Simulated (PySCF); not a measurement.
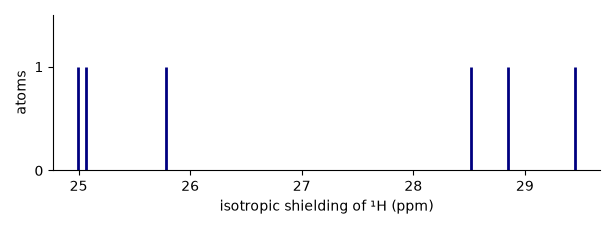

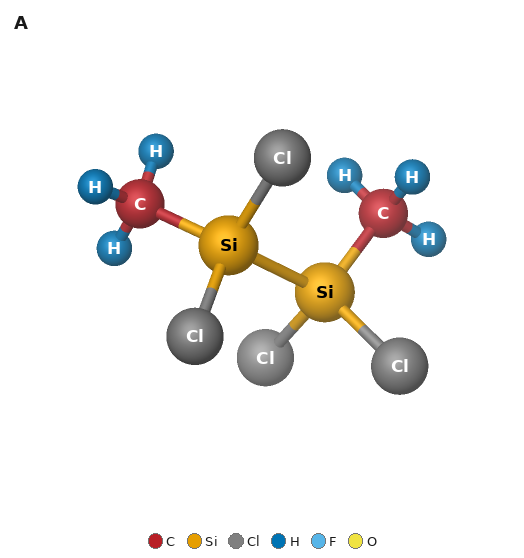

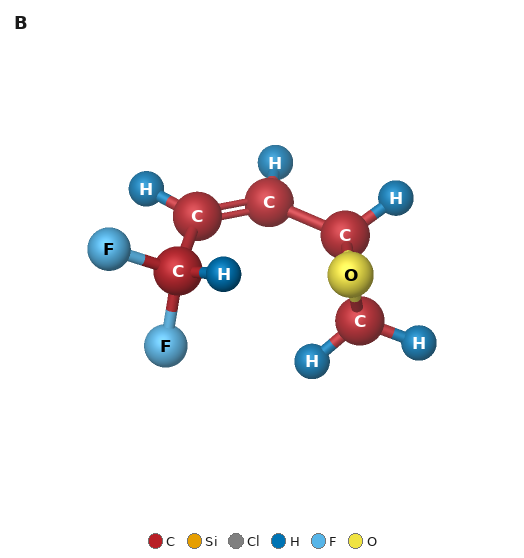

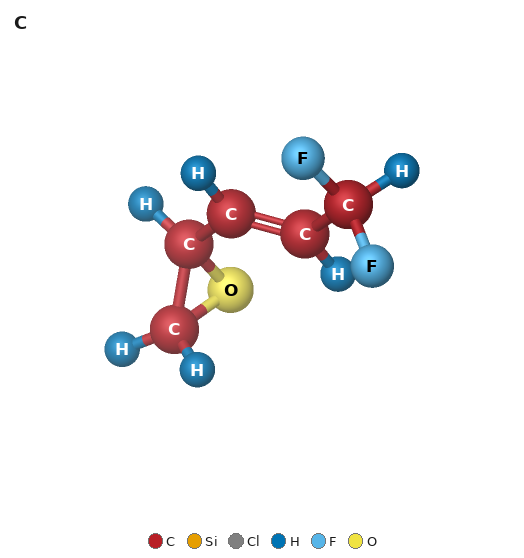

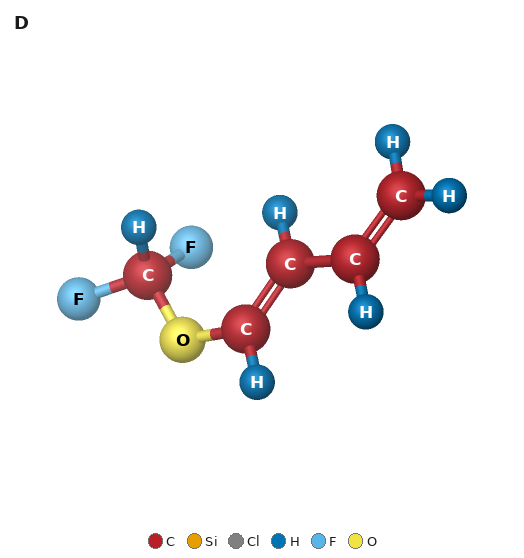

The sticks are computed shieldings of one of the molecules, for one fixed geometry (GFN2-xTB) with near-equal lines merged to their mean. Low shielding means a high chemical shift. Method: GIAO PBE0/pcSseg-1 NMR shielding, non-relativistic, gas phase (PySCF 2.14.0).

### Which molecule gives this pattern?

C, `FC(F)/C=C/[C@@H]1CO1`. Its 6 H atoms give lines at 24.99, 25.07, 25.79, 28.51, 28.85, 29.45 ppm.

Time and hardware: 4 timed runs behind this (PBE0/pcSseg-1 NMR shielding; inputs of 14 atoms) took 16 to 34 s of wall time each, on one thread (processor not recorded).
